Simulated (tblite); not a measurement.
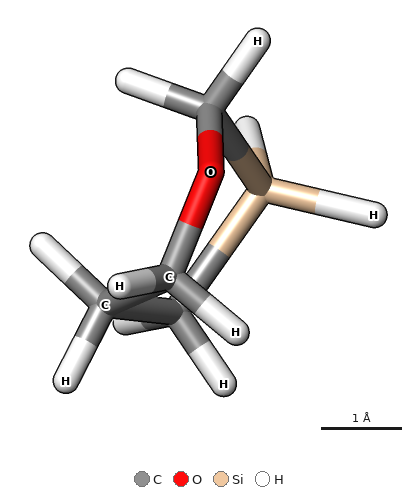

*The structure as given in the input (stick view, seen at an oblique angle).*

**Saddle-point search, with input and output: C4H10OSi**

System: C4H10OSi, SMILES C1COC[SiH2]C1.
Method: GFN2-xTB saddle search (eigenvector following) and harmonic vibrations, gas phase (tblite 0.8.0).

### Log
```
step      E/eV     max force
  0    -528.94408   0.1182
  1    -528.94576   0.0474
  2    -528.94432   0.1715
  3    -528.94585   0.0190
  4    -528.94561   0.0444
  5    -528.94579   0.0132
  6    -528.94567   0.0064
  7    -528.94567   0.0000
lowest wavenumbers (cm-1): -113.0 135.7 280.5 312.8 387.2 466.9
```

### Trajectory as extended XYZ (Å, eV, eV/Å), 8 frames, from step=0 to step=7
```
16
Properties=species:S:1:pos:R:3:forces:R:3 step=0 energy=-528.94408
C     1.2448    0.4104    0.2658   -0.0020  -0.0060   0.0030
C     0.4598    1.2835   -0.7095   -0.0080  -0.0530  -0.0550
O    -0.9411    1.3827   -0.5027    0.0420   0.0640   0.0900
C    -1.5351    0.4631    0.4017   -0.0470  -0.0210  -0.0620
Si   -0.9606   -1.3188    0.0323    0.0190   0.0040   0.0270
C     0.9326   -1.0751    0.0679   -0.0120  -0.0060  -0.0070
H     2.3080    0.5971    0.0943    0.0020   0.0050   0.0000
H     1.0230    0.7114    1.2909   -0.0230   0.0020   0.0050
H     0.8396    2.3126   -0.6770   -0.0020  -0.0130   0.0010
H     0.6225    0.8933   -1.7266    0.0120   0.0260  -0.0090
H    -1.3134    0.7537    1.4380   -0.0070   0.0080   0.0210
H    -2.6085    0.6008    0.2586    0.0200  -0.0020  -0.0030
H    -1.4402   -2.2302    1.0739    0.0100   0.0000   0.0090
H    -1.4195   -1.7211   -1.2983   -0.0100  -0.0210  -0.0170
H     1.3832   -1.4059   -0.8693   -0.0020  -0.0090  -0.0050
H     1.4049   -1.6574    0.8601    0.0090   0.0220   0.0000
16
Properties=species:S:1:pos:R:3:forces:R:3 step=1 energy=-528.94576
C     1.2420    0.4005    0.2692    0.0020  -0.0020  -0.0020
C     0.4750    1.2971   -0.6986   -0.0030  -0.0020  -0.0250
O    -0.9324    1.3771   -0.5263    0.0350   0.0200   0.0250
C    -1.5416    0.4653    0.3756   -0.0150  -0.0070  -0.0110
Si   -0.9624   -1.3270    0.0575   -0.0060  -0.0200   0.0020
C     0.9303   -1.0796    0.0385    0.0070  -0.0150  -0.0070
H     2.3081    0.5900    0.1185   -0.0050  -0.0010   0.0020
H     1.0020    0.6801    1.2969   -0.0030  -0.0010  -0.0110
H     0.8471    2.3280   -0.6170   -0.0130  -0.0360  -0.0080
H     0.6683    0.9493   -1.7264   -0.0090   0.0140   0.0360
H    -1.3464    0.7737    1.4136   -0.0080  -0.0060  -0.0060
H    -2.6117    0.5974    0.2060    0.0150  -0.0030  -0.0030
H    -1.4083   -2.1932    1.1554    0.0150   0.0260  -0.0270
H    -1.4539   -1.7964   -1.2422    0.0120   0.0060   0.0320
H     1.3530   -1.3834   -0.9218   -0.0110   0.0070   0.0250
H     1.4309   -1.6788    0.8012   -0.0110   0.0200  -0.0220
16
Properties=species:S:1:pos:R:3:forces:R:3 step=2 energy=-528.94432
C     1.2372    0.3899    0.2737    0.0030  -0.0050  -0.0170
C     0.4889    1.3097   -0.6866   -0.0540   0.0530  -0.0620
O    -0.9315    1.3421   -0.5819    0.1680  -0.0340   0.0050
C    -1.5463    0.4658    0.3525    0.0020   0.0200  -0.0030
Si   -0.9659   -1.3367    0.0880   -0.0040  -0.0150  -0.0040
C     0.9250   -1.0842    0.0102    0.0190  -0.0330  -0.0090
H     2.3055    0.5813    0.1402   -0.0080  -0.0050   0.0020
H     0.9847    0.6480    1.3044    0.0020  -0.0020  -0.0210
H     0.8387    2.3455   -0.5419   -0.0640  -0.1100  -0.0180
H     0.7332    1.0141   -1.7227   -0.0460   0.0440   0.1370
H    -1.3624    0.8124    1.3810   -0.0010  -0.0100  -0.0360
H    -2.6139    0.5925    0.1657    0.0040  -0.0060   0.0050
H    -1.3768   -2.1630    1.2314    0.0180   0.0370  -0.0460
H    -1.4874   -1.8571   -1.1809    0.0180   0.0150   0.0490
H     1.3173   -1.3586   -0.9730   -0.0250   0.0170   0.0620
H     1.4538   -1.7018    0.7400   -0.0320   0.0350  -0.0450
16
Properties=species:S:1:pos:R:3:forces:R:3 step=3 energy=-528.94585
C     1.2412    0.3962    0.2707    0.0010  -0.0010  -0.0010
C     0.4806    1.3021   -0.6929   -0.0020   0.0010  -0.0080
O    -0.9290    1.3721   -0.5384    0.0140   0.0080   0.0100
C    -1.5442    0.4658    0.3649   -0.0040  -0.0010  -0.0020
Si   -0.9626   -1.3296    0.0682   -0.0020  -0.0060  -0.0010
C     0.9287   -1.0811    0.0265    0.0030  -0.0050  -0.0020
H     2.3081    0.5860    0.1266   -0.0010   0.0000   0.0010
H     0.9962    0.6672    1.2994    0.0000   0.0000  -0.0040
H     0.8473    2.3327   -0.5914   -0.0030  -0.0140  -0.0060
H     0.6873    0.9717   -1.7228   -0.0070   0.0020   0.0140
H    -1.3600    0.7830    1.4022   -0.0050  -0.0050  -0.0030
H    -2.6126    0.5947    0.1838    0.0050  -0.0010  -0.0020
H    -1.3939   -2.1759    1.1858    0.0050   0.0110  -0.0110
H    -1.4657   -1.8243   -1.2161    0.0050   0.0020   0.0120
H     1.3390   -1.3731   -0.9422   -0.0040   0.0040   0.0100
H     1.4396   -1.6875    0.7756   -0.0040   0.0070  -0.0090
16
Properties=species:S:1:pos:R:3:forces:R:3 step=4 energy=-528.94561
C     1.2393    0.3909    0.2729    0.0000  -0.0020  -0.0040
C     0.4871    1.3081   -0.6863   -0.0150   0.0130  -0.0150
O    -0.9281    1.3534   -0.5669    0.0430  -0.0110   0.0020
C    -1.5465    0.4660    0.3533    0.0000   0.0060  -0.0010
Si   -0.9642   -1.3339    0.0829   -0.0010  -0.0030  -0.0010
C     0.9258   -1.0831    0.0127    0.0040  -0.0070  -0.0020
H     2.3071    0.5813    0.1364   -0.0010  -0.0010   0.0010
H     0.9892    0.6514    1.3032    0.0000  -0.0010  -0.0040
H     0.8413    2.3406   -0.5538   -0.0160  -0.0260  -0.0040
H     0.7189    1.0036   -1.7190   -0.0110   0.0110   0.0310
H    -1.3675    0.8021    1.3854    0.0000  -0.0020  -0.0090
H    -2.6136    0.5921    0.1639    0.0010  -0.0010   0.0010
H    -1.3782   -2.1594    1.2225    0.0040   0.0080  -0.0100
H    -1.4814   -1.8540   -1.1853    0.0040   0.0040   0.0110
H     1.3209   -1.3603   -0.9668   -0.0060   0.0040   0.0140
H     1.4499   -1.6989    0.7450   -0.0070   0.0080  -0.0100
16
Properties=species:S:1:pos:R:3:forces:R:3 step=5 energy=-528.94579
C     1.2411    0.3938    0.2718    0.0000   0.0000   0.0010
C     0.4837    1.3047   -0.6892    0.0050  -0.0040   0.0030
O    -0.9267    1.3690   -0.5450   -0.0100   0.0080   0.0030
C    -1.5458    0.4662    0.3589   -0.0020  -0.0030   0.0010
Si   -0.9626   -1.3307    0.0741   -0.0010  -0.0020  -0.0010
C     0.9278   -1.0817    0.0197    0.0010   0.0000   0.0000
H     2.3084    0.5837    0.1312    0.0000   0.0000   0.0000
H     0.9936    0.6599    1.3012    0.0000   0.0000   0.0000
H     0.8470    2.3350   -0.5777    0.0050   0.0040  -0.0020
H     0.6973    0.9831   -1.7197    0.0000  -0.0040  -0.0060
H    -1.3681    0.7881    1.3956   -0.0030  -0.0020   0.0020
H    -2.6131    0.5932    0.1708    0.0030   0.0000  -0.0010
H    -1.3858   -2.1652    1.2029    0.0010   0.0030  -0.0020
H    -1.4720   -1.8398   -1.2013    0.0020   0.0000   0.0020
H     1.3309   -1.3664   -0.9539    0.0000   0.0010   0.0010
H     1.4445   -1.6929    0.7605    0.0000   0.0010  -0.0010
16
Properties=species:S:1:pos:R:3:forces:R:3 step=6 energy=-528.94567
C     1.2402    0.3914    0.2728    0.0000   0.0000   0.0000
C     0.4864    1.3073   -0.6864   -0.0020   0.0020  -0.0020
O    -0.9267    1.3594   -0.5590    0.0060  -0.0020   0.0010
C    -1.5467    0.4662    0.3539    0.0000   0.0010   0.0000
Si   -0.9634   -1.3327    0.0806    0.0000   0.0000   0.0000
C     0.9264   -1.0826    0.0138    0.0000  -0.0010   0.0000
H     2.3078    0.5816    0.1352    0.0000   0.0000   0.0000
H     0.9908    0.6530    1.3028    0.0000   0.0000   0.0000
H     0.8436    2.3386   -0.5604   -0.0020  -0.0030  -0.0010
H     0.7120    0.9977   -1.7181   -0.0020   0.0010   0.0040
H    -1.3704    0.7972    1.3880    0.0000   0.0000  -0.0010
H    -2.6135    0.5921    0.1629    0.0000   0.0000   0.0000
H    -1.3791   -2.1583    1.2187    0.0000   0.0010  -0.0010
H    -1.4789   -1.8523   -1.1879    0.0000   0.0000   0.0010
H     1.3229   -1.3608   -0.9643   -0.0010   0.0000   0.0010
H     1.4487   -1.6979    0.7473   -0.0010   0.0010  -0.0010
16
Properties=species:S:1:pos:R:3:forces:R:3 step=7 energy=-528.94567
C     1.2402    0.3913    0.2728    0.0000   0.0000   0.0000
C     0.4864    1.3074   -0.6862    0.0000   0.0000   0.0000
O    -0.9265    1.3592   -0.5592    0.0000   0.0000   0.0000
C    -1.5468    0.4662    0.3538    0.0000   0.0000   0.0000
Si   -0.9634   -1.3327    0.0808    0.0000   0.0000   0.0000
C     0.9264   -1.0826    0.0136    0.0000   0.0000   0.0000
H     2.3079    0.5815    0.1352    0.0000   0.0000   0.0000
H     0.9908    0.6528    1.3029    0.0000   0.0000   0.0000
H     0.8434    2.3386   -0.5599    0.0000   0.0000   0.0000
H     0.7122    0.9981   -1.7179    0.0000   0.0000   0.0000
H    -1.3706    0.7974    1.3877    0.0000   0.0000   0.0000
H    -2.6135    0.5920    0.1625    0.0000   0.0000   0.0000
H    -1.3788   -2.1580    1.2191    0.0000   0.0000   0.0000
H    -1.4790   -1.8526   -1.1874    0.0000   0.0000   0.0000
H     1.3226   -1.3607   -0.9646    0.0000   0.0000   0.0000
H     1.4488   -1.6980    0.7469    0.0000   0.0000   0.0000
```

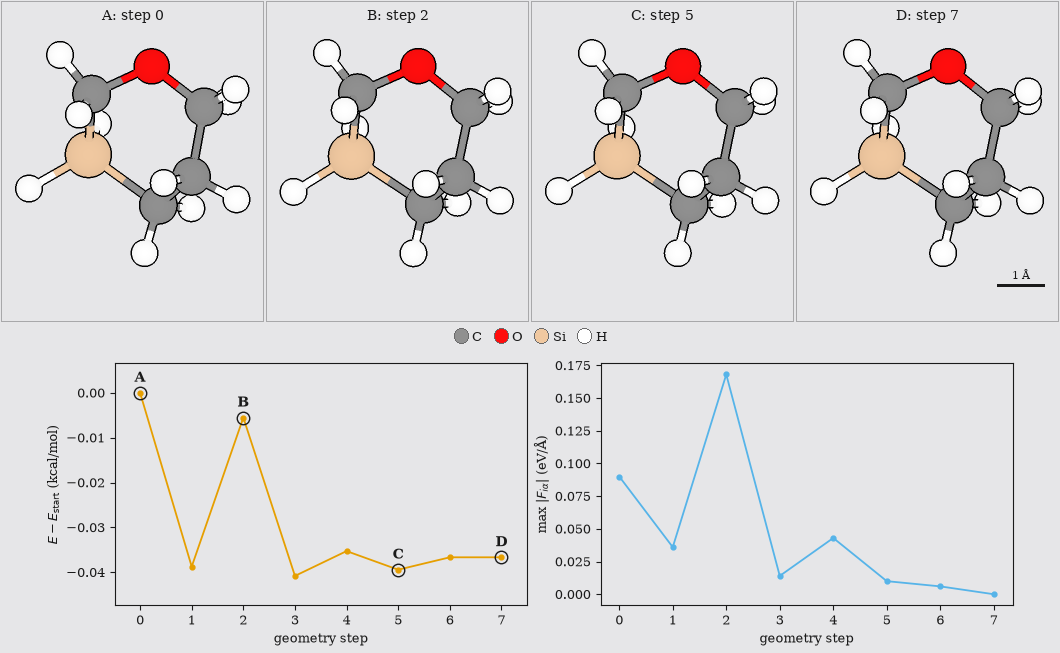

*Frames of the saddle-point search (ball-and-stick view, seen at a tilt) above the curves, on which the letters mark them (steps are counted from 0).*

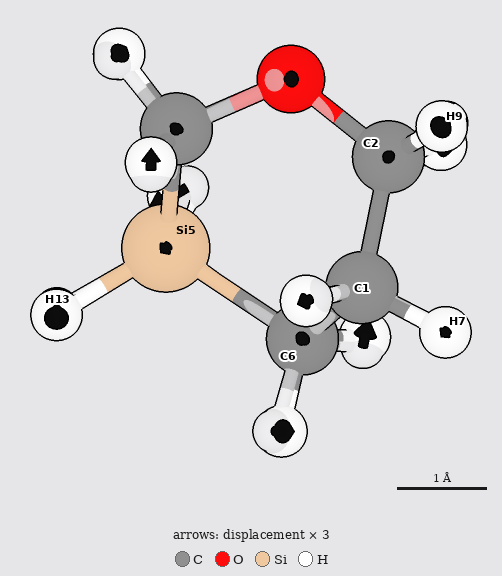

*Start (faint) and end (solid) with the displacements as black arrows, magnified 3 times (ball-and-stick view, seen at a tilt). The two geometries are laid on each other by the best rigid fit.*

H14 moves most after the best rigid fit: 0.18 Å. Largest moves by element: H 0.18 Å, O 0.06 Å, C 0.06 Å, Si 0.05 Å. After 7 geometry steps the energy has fallen by 0.04 kcal/mol. Largest force component: 0.09 eV/Å at the start, under 0.0001 eV/Å at the end. (Atoms are counted from 1 in the order of the input.)

This output came from the following input.

### Input
```
{"job": {"xc": "GFN2-xTB", "basis": "xTB", "kind": "saddle"}, "charge": 0, "multiplicity": 1}
C      1.244828     0.410420     0.265836
C      0.459786     1.283505    -0.709531
O     -0.941130     1.382686    -0.502726
C     -1.535100     0.463106     0.401711
Si    -0.960621    -1.318798     0.032254
C      0.932611    -1.075100     0.067893
H      2.307982     0.597067     0.094290
H      1.022957     0.711404     1.290856
H      0.839559     2.312558    -0.676990
H      0.622537     0.893275    -1.726614
H     -1.313445     0.753656     1.437953
H     -2.608456     0.600824     0.258607
H     -1.440160    -2.230245     1.073944
H     -1.419481    -1.721054    -1.298279
H      1.383244    -1.405918    -0.869332
H      1.404890    -1.657387     0.860129
```

The first line tells a small driver script what to run in tblite; the rest is the geometry in Å.

Run as:
```bash
OMP_NUM_THREADS=1 python <driver script> task.json out
```

### Summary

- outcome: converged
- total energy: −528.9457 eV
- point group: C1
- hardware: 1 CPU thread, shared host
- wall time: 4.4 s
- peak memory: 0.19 GiB

Hardware: one thread of Arm Neoverse N1. The machine was shared with other jobs.
